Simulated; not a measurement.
# An O vacancy in spinel ZnAl2O4, 55 atoms, charge +2, part 2 of 2

PAW. Earlier steps stand in the parts before.

## (4) The band

Input file in.yaml:

```yaml
crystal:
  lattice:
    - [8.090807, 0.000000, 0.000000]
    - [0.000000, 8.090807, 0.000000]
    - [0.000000, 0.000000, 8.090807]
  atoms:
    - { symbol: Zn, position: [0.867032, 0.371320, 0.378231] }
    - { symbol: Zn, position: [0.371139, 0.867160, 0.378181] }
    - { symbol: Zn, position: [0.371163, 0.371242, 0.882195] }
    - { symbol: Zn, position: [0.125800, 0.125910, 0.121740] }
    - { symbol: Zn, position: [0.878923, 0.879049, 0.870373] }
    - { symbol: Zn, position: [0.658327, 0.658480, 0.091662] }
    - { symbol: Zn, position: [0.628270, 0.125861, 0.624292] }
    - { symbol: Zn, position: [0.125792, 0.628324, 0.624319] }
    - { symbol: Al, position: [0.499716, 0.999392, 0.996654] }
    - { symbol: Al, position: [0.750253, 0.248066, 0.999475] }
    - { symbol: Al, position: [0.753149, 0.999441, 0.249994] }
    - { symbol: Al, position: [0.999300, 0.499838, 0.996624] }
    - { symbol: Al, position: [0.247993, 0.750342, 0.999438] }
    - { symbol: Al, position: [0.001566, 0.001641, 0.498615] }
    - { symbol: Al, position: [0.498590, 0.498738, 0.529193] }
    - { symbol: Al, position: [0.250892, 0.251020, 0.498847] }
    - { symbol: Al, position: [0.220470, 0.498633, 0.251100] }
    - { symbol: Al, position: [0.498564, 0.220481, 0.251154] }
    - { symbol: Al, position: [0.750315, 0.750422, 0.501739] }
    - { symbol: Al, position: [0.251099, 0.001665, 0.748156] }
    - { symbol: Al, position: [0.753039, 0.499831, 0.750416] }
    - { symbol: Al, position: [0.999395, 0.753156, 0.249974] }
    - { symbol: Al, position: [0.001532, 0.251206, 0.748166] }
    - { symbol: Al, position: [0.499747, 0.753210, 0.750388] }
    - { symbol: O, position: [0.513875, 0.000056, 0.235874] }
    - { symbol: O, position: [0.729819, 0.235674, 0.236432] }
    - { symbol: O, position: [0.513187, 0.235917, 0.019844] }
    - { symbol: O, position: [0.735889, 0.012051, 0.013876] }
    - { symbol: O, position: [0.000034, 0.513950, 0.235861] }
    - { symbol: O, position: [0.235613, 0.729864, 0.236404] }
    - { symbol: O, position: [0.011984, 0.735984, 0.013827] }
    - { symbol: O, position: [0.235831, 0.513257, 0.019801] }
    - { symbol: O, position: [0.016535, 0.016641, 0.733251] }
    - { symbol: O, position: [0.239229, 0.239323, 0.732413] }
    - { symbol: O, position: [0.017218, 0.239686, 0.510200] }
    - { symbol: O, position: [0.239560, 0.017340, 0.510242] }
    - { symbol: O, position: [0.274072, 0.274148, 0.258537] }
    - { symbol: O, position: [0.491173, 0.273927, 0.475888] }
    - { symbol: O, position: [0.273834, 0.491273, 0.475861] }
    - { symbol: O, position: [0.513919, 0.514022, 0.749681] }
    - { symbol: O, position: [0.735689, 0.735800, 0.737651] }
    - { symbol: O, position: [0.513255, 0.730108, 0.513915] }
    - { symbol: O, position: [0.729947, 0.513389, 0.513914] }
    - { symbol: O, position: [0.764544, 0.764562, 0.265930] }
    - { symbol: O, position: [0.988104, 0.988132, 0.262586] }
    - { symbol: O, position: [0.986451, 0.764297, 0.484988] }
    - { symbol: O, position: [0.764246, 0.986539, 0.484977] }
    - { symbol: O, position: [0.764414, 0.265000, 0.763431] }
    - { symbol: O, position: [0.987978, 0.487137, 0.761620] }
    - { symbol: O, position: [0.986377, 0.264778, 0.985486] }
    - { symbol: O, position: [0.764188, 0.484106, 0.985323] }
    - { symbol: O, position: [0.264917, 0.764524, 0.763412] }
    - { symbol: O, position: [0.487039, 0.988130, 0.761620] }
    - { symbol: O, position: [0.483989, 0.764300, 0.985274] }
    - { symbol: O, position: [0.264668, 0.986469, 0.985479] }
  symmetry: { detect: false }
kpoints:
  mp_grid: { grid: [1, 1, 1], shift: [0.25, 0.25, 0.25] }
hamiltonian:
  xc: pbesol
total_charge: 2
scf:
  occupations: { method: fermi_dirac, width: 0.01 }
neb:
  images: 5
  f_tol: 0.06
  max_iterations: 90
  relax_end_points: true
  final_atoms:
    - { symbol: Zn, position: [0.867032, 0.371320, 0.378231] }
    - { symbol: Zn, position: [0.371139, 0.867160, 0.378181] }
    - { symbol: Zn, position: [0.371163, 0.371242, 0.882195] }
    - { symbol: Zn, position: [0.125800, 0.125910, 0.121740] }
    - { symbol: Zn, position: [0.878923, 0.879049, 0.870373] }
    - { symbol: Zn, position: [0.658327, 0.658480, 0.091662] }
    - { symbol: Zn, position: [0.628270, 0.125861, 0.624292] }
    - { symbol: Zn, position: [0.125792, 0.628324, 0.624319] }
    - { symbol: Al, position: [0.499716, 0.999392, 0.996654] }
    - { symbol: Al, position: [0.750253, 0.248066, 0.999475] }
    - { symbol: Al, position: [0.753149, 0.999441, 0.249994] }
    - { symbol: Al, position: [0.999300, 0.499838, 0.996624] }
    - { symbol: Al, position: [0.247993, 0.750342, 0.999438] }
    - { symbol: Al, position: [0.001566, 0.001641, 0.498615] }
    - { symbol: Al, position: [0.498590, 0.498738, 0.529193] }
    - { symbol: Al, position: [0.250892, 0.251020, 0.498847] }
    - { symbol: Al, position: [0.220470, 0.498633, 0.251100] }
    - { symbol: Al, position: [0.498564, 0.220481, 0.251154] }
    - { symbol: Al, position: [0.750315, 0.750422, 0.501739] }
    - { symbol: Al, position: [0.251099, 0.001665, 0.748156] }
    - { symbol: Al, position: [0.753039, 0.499831, 0.750416] }
    - { symbol: Al, position: [0.999395, 0.753156, 0.249974] }
    - { symbol: Al, position: [0.001532, 0.251206, 0.748166] }
    - { symbol: Al, position: [0.499747, 0.753210, 0.750388] }
    - { symbol: O, position: [0.513875, 0.000056, 0.235874] }
    - { symbol: O, position: [0.729819, 0.235674, 0.236432] }
    - { symbol: O, position: [0.513187, 0.235917, 0.019844] }
    - { symbol: O, position: [0.735889, 0.012051, 0.013876] }
    - { symbol: O, position: [0.000034, 0.513950, 0.235861] }
    - { symbol: O, position: [0.235613, 0.729864, 0.236404] }
    - { symbol: O, position: [0.011984, 0.735984, 0.013827] }
    - { symbol: O, position: [0.235831, 0.513257, 0.019801] }
    - { symbol: O, position: [0.016535, 0.016641, 0.733251] }
    - { symbol: O, position: [0.239229, 0.239323, 0.732413] }
    - { symbol: O, position: [0.017218, 0.239686, 0.510200] }
    - { symbol: O, position: [0.239560, 0.017340, 0.510242] }
    - { symbol: O, position: [0.274072, 0.274148, 0.258537] }
    - { symbol: O, position: [0.491173, 0.273927, 0.475888] }
    - { symbol: O, position: [0.273834, 0.491273, 0.475861] }
    - { symbol: O, position: [0.513919, 0.514022, 0.749681] }
    - { symbol: O, position: [0.735689, 0.735800, 0.737651] }
    - { symbol: O, position: [0.513255, 0.730108, 0.513915] }
    - { symbol: O, position: [0.486100, 0.486100, 0.263900] }
    - { symbol: O, position: [0.764544, 0.764562, 0.265930] }
    - { symbol: O, position: [0.988104, 0.988132, 0.262586] }
    - { symbol: O, position: [0.986451, 0.764297, 0.484988] }
    - { symbol: O, position: [0.764246, 0.986539, 0.484977] }
    - { symbol: O, position: [0.764414, 0.265000, 0.763431] }
    - { symbol: O, position: [0.987978, 0.487137, 0.761620] }
    - { symbol: O, position: [0.986377, 0.264778, 0.985486] }
    - { symbol: O, position: [0.764188, 0.484106, 0.985323] }
    - { symbol: O, position: [0.264917, 0.764524, 0.763412] }
    - { symbol: O, position: [0.487039, 0.988130, 0.761620] }
    - { symbol: O, position: [0.483989, 0.764300, 0.985274] }
    - { symbol: O, position: [0.264668, 0.986469, 0.985479] }
```

Command:

```sh
$ dft run in.yaml --threads 8 --pin off --max-ram 118750MiB --runs-dir r --events-out ev --progress --plain --backend cuda --devices 0, --max-vram 170GiB
```

The log of this run was not kept. Its report gave:

```
                           item             value
                    plane waves             10395
                       k points                 1
                          bands               219
                      electrons               328
SCF iterations of the last step                 6
               free energy (eV)       -52109.6093
        E at zero smearing (eV)       -52109.6093
              Fermi energy (eV)             9.201
           largest force (eV/Å)  0.043 on atom 18
```

It took 18 s on 1 × NVIDIA GB200 with 8 threads of Arm Neoverse-V2, shared host; peak host memory 2 GiB.

The converged band, image by image:

```
image  path (Å)  energy (eV)  O43: x      y  z (Å)
    0      0.00        0.000   5.906  4.154  4.158
    1      0.58        0.532   5.722  4.214  3.740
    2      1.16        1.093   5.499  4.226  3.283
    3      1.74        1.384   5.196  4.048  2.893
    4      2.33        1.092   4.806  3.871  2.590
    5      2.91        0.531   4.349  3.883  2.366
    6      3.49        0.000   3.932  3.944  2.182
```

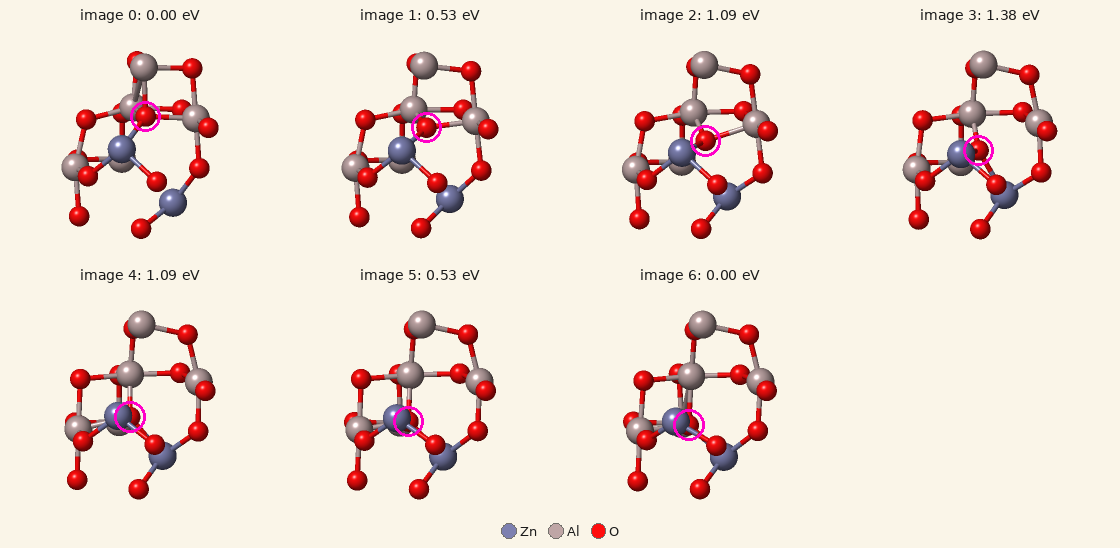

The atoms about the path in each image; O43 is ringed.

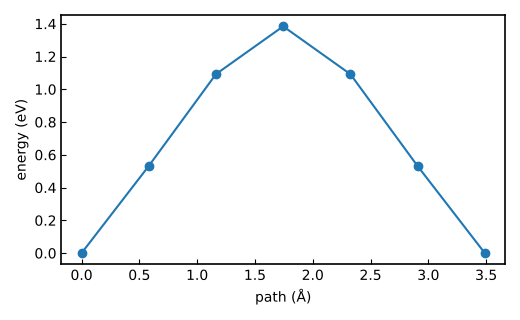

Energy along the path.

At the highest image the nearest atoms to O43 are Al15 at 1.77 Å, Zn6 at 2.03 Å, Zn1 at 2.03 Å, O42 at 2.54 Å, O38 at 2.54 Å.

The barrier read from these images is 1.38 eV, at the single k point (¼, ¼, ¼) in a cell of 55 atoms.

## (5) HSE06 single point

Input file in.yaml:

```yaml
crystal:
  lattice:
    - [8.090807, 0.000000, 0.000000]
    - [0.000000, 8.090807, 0.000000]
    - [0.000000, 0.000000, 8.090807]
  atoms:
    - { symbol: Zn, position: [0.858462, 0.373952, 0.369156] }
    - { symbol: Zn, position: [0.371118, 0.872782, 0.376583] }
    - { symbol: Zn, position: [0.374357, 0.369569, 0.879425] }
    - { symbol: Zn, position: [0.130713, 0.128016, 0.120734] }
    - { symbol: Zn, position: [0.879036, 0.872754, 0.869055] }
    - { symbol: Zn, position: [0.630611, 0.626820, 0.141303] }
    - { symbol: Zn, position: [0.623184, 0.127989, 0.628651] }
    - { symbol: Zn, position: [0.120343, 0.631200, 0.625411] }
    - { symbol: Al, position: [0.502079, 0.995725, 0.999931] }
    - { symbol: Al, position: [0.751619, 0.245192, 0.999545] }
    - { symbol: Al, position: [0.757510, 0.000384, 0.242258] }
    - { symbol: Al, position: [0.999576, 0.500385, 0.000192] }
    - { symbol: Al, position: [0.252112, 0.747863, 0.999892] }
    - { symbol: Al, position: [0.999838, 0.005046, 0.497689] }
    - { symbol: Al, position: [0.487270, 0.500385, 0.512495] }
    - { symbol: Al, position: [0.248472, 0.250122, 0.499253] }
    - { symbol: Al, position: [0.221595, 0.498069, 0.250773] }
    - { symbol: Al, position: [0.506712, 0.229428, 0.256460] }
    - { symbol: Al, position: [0.743310, 0.771348, 0.493060] }
    - { symbol: Al, position: [0.250214, 0.000385, 0.749554] }
    - { symbol: Al, position: [0.748995, 0.502701, 0.778173] }
    - { symbol: Al, position: [0.000223, 0.755577, 0.248150] }
    - { symbol: Al, position: [0.999876, 0.252906, 0.747655] }
    - { symbol: Al, position: [0.500515, 0.750648, 0.751296] }
    - { symbol: O, position: [0.515041, 0.004302, 0.235338] }
    - { symbol: O, position: [0.738172, 0.224076, 0.230659] }
    - { symbol: O, position: [0.515761, 0.237582, 0.019939] }
    - { symbol: O, position: [0.737149, 0.010500, 0.005779] }
    - { symbol: O, position: [0.001482, 0.515598, 0.236891] }
    - { symbol: O, position: [0.238057, 0.729217, 0.236909] }
    - { symbol: O, position: [0.015404, 0.735468, 0.012721] }
    - { symbol: O, position: [0.237011, 0.511180, 0.018092] }
    - { symbol: O, position: [0.013903, 0.017004, 0.732906] }
    - { symbol: O, position: [0.235843, 0.239308, 0.733529] }
    - { symbol: O, position: [0.011269, 0.246344, 0.509228] }
    - { symbol: O, position: [0.234624, 0.016491, 0.511893] }
    - { symbol: O, position: [0.276742, 0.275977, 0.259212] }
    - { symbol: O, position: [0.481374, 0.262905, 0.485896] }
    - { symbol: O, position: [0.265699, 0.492001, 0.477242] }
    - { symbol: O, position: [0.522526, 0.508768, 0.734068] }
    - { symbol: O, position: [0.740556, 0.724794, 0.723028] }
    - { symbol: O, position: [0.513874, 0.737864, 0.518391] }
    - { symbol: O, position: [0.642164, 0.500379, 0.357590] }
    - { symbol: O, position: [0.769107, 0.776690, 0.261600] }
    - { symbol: O, position: [0.993988, 0.990268, 0.262620] }
    - { symbol: O, position: [0.979829, 0.763188, 0.484009] }
    - { symbol: O, position: [0.764431, 0.996471, 0.484727] }
    - { symbol: O, position: [0.762859, 0.271553, 0.761711] }
    - { symbol: O, position: [0.981675, 0.489590, 0.762757] }
    - { symbol: O, position: [0.987048, 0.265303, 0.984364] }
    - { symbol: O, position: [0.762879, 0.485172, 0.998287] }
    - { symbol: O, position: [0.266240, 0.761460, 0.763924] }
    - { symbol: O, position: [0.487874, 0.984278, 0.765144] }
    - { symbol: O, position: [0.490540, 0.754426, 0.988499] }
    - { symbol: O, position: [0.266863, 0.983766, 0.985865] }
  symmetry: { detect: false }
kpoints:
  mp_grid: { grid: [1, 1, 1], shift: [0.25, 0.25, 0.25] }
hamiltonian:
  xc: hse06
total_charge: 2
scf:
  occupations: { method: fermi_dirac, width: 0.01 }
output:
  forces: true
  eigenvalues: true
  populations: true
  charged_corrections: { epsilon: 8.5 }
  eigenstates: { kpoints: [[0.25, 0.25, 0.25]], e_range: [-6.0, 6.0], localisation: true }
```

Command:

```sh
$ dft run in.yaml --threads 8 --pin off --max-ram 118750MiB --runs-dir r --events-out ev --progress --plain --backend cuda --devices 0, --max-vram 170GiB
```

From the report of the run (the log itself wasn't saved):

```
                   item             value
            plane waves             10395
               k points                 1
                  bands               219
              electrons               328
         SCF iterations                18
   outer exchange loops                 2
       free energy (eV)       -52828.6443
E at zero smearing (eV)       -52828.6443
      Fermi energy (eV)             8.917
   largest force (eV/Å)  0.387 on atom 43
     monopole term (eV)             1.188
```

It took 7.5 s on 1 × NVIDIA GB200 with 8 threads of Arm Neoverse-V2, shared host; peak host memory 2.4 GiB.

Top filled level 6.251 eV, lowest empty level 11.582 eV: 5.33 eV apart at the single k point (¼, ¼, ¼). This point lies off Γ, so the spacing can exceed the gap by much.

Frontier states and how far they spread:

```
level (eV)  spin  filling  atoms sharing it  main element  its share  largest atom
     -0.58  both     2.00              30.3             O       0.81             –
     -0.56  both     2.00              26.6             O       0.82             –
     -0.50  both     2.00              32.2             O       0.82             –
     -0.38  both     2.00              29.5             O       0.83             –
     -0.31  both     2.00              27.7             O       0.82             –
      0.00  both     2.00               4.5             O       0.88    O43 (0.44)
      5.33  both     0.00              21.0             O       0.49    Zn1 (0.10)
```

## (6) Outcome

This closing draws on all 2 parts.

```
                   level         time  top filled to lowest empty (eV)
      PBEsol, relaxation  3.7 s (GPU)                             3.52
                   HSE06  7.2 s (GPU)                             5.21
HSE06, at the band's top  7.5 s (GPU)                             5.33
```

| quantity | value |
| --- | --- |
| relaxation | 6 recorded steps, 2.91 eV gained |
| largest shift | 0.48 Å (Zn6) |
| barrier forwards, backwards | 1.38, 1.38 eV |
| jump | O by 2.80 Å |
| band iterations | 7 |
| top less start by HSE06 | 1.44 eV |

**What this shows.** The relaxation lowers the energy by 2.91 eV; the largest shift is 0.48 Å (Zn6). The PBEsol barrier is 1.38 eV forwards and 1.38 eV back, about 54 times kT at 300 K, without charge corrections. The cell's size and k points aren't converged for it. The top is a first-order saddle. On the same two geometries HSE06 gives 1.44 eV. At the same k points, PBEsol gives a spacing 1.69 eV smaller than the 5.21 eV of HSE06. In a defect cell this spacing can involve defect levels, so it need not be the gap.
